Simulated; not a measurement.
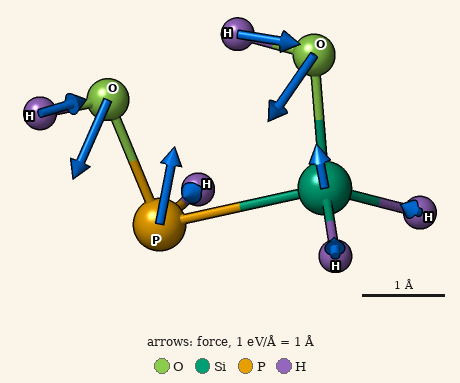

Starting geometry of SiPH5O2 with the computed forces as blue arrows. The picture is a ball-and-stick view, seen from a free direction.

The start comes from PBE-D4/def2-SVP.

Level of theory: RKS PBE0-D4/def2-TZVP. Settings: force threshold 0.005 eV/Å; at most 150 steps.

### Is this structure relaxed? If not, where do the atoms go?

It isn't relaxed: the largest force vector, on an O atom, is 1.09 eV/Å. The final displacements have little in common with the starting forces (cosine between the two patterns 0.22). The largest move after the best rigid fit is that of an H atom, 0.43 Å. Largest moves by element: H 0.43 Å, O 0.33 Å, P 0.08 Å, Si 0.05 Å. Among the contacts that change: P–Si 2.320 → 2.264 Å, O–P 1.735 → 1.681 Å, O–Si 1.677 → 1.646 Å, H–O 0.989 → 0.961 Å. Bond angles that change, for instance: Si–O–H 107.0° → 114.3°, O–Si–P 102.1° → 108.9°, O–Si–H 112.2° → 108.7°. Among other motions, groups turn about O–Si by about 20°, P–Si by about 20°, O–P by about 20°. Over 16 accepted moves (17 points after the start) the energy falls by 10.9 kJ/mol. Largest force component: 0.83 eV/Å at the start, 0.0029 eV/Å at the end. The line search rejected the trial step at point 10 of the run, counted from 0.

Time and hardware: the PBE0-D4/def2-TZVP relaxation behind this (9 atoms in its input) took 72 s (wall time) on 2 threads of Arm Neoverse V1. Launch command: `dft run in.yaml --threads 2 --pin off --events-out ev --progress --plain --max-ram 4352MiB`. The host was shared, and the program was a development build.
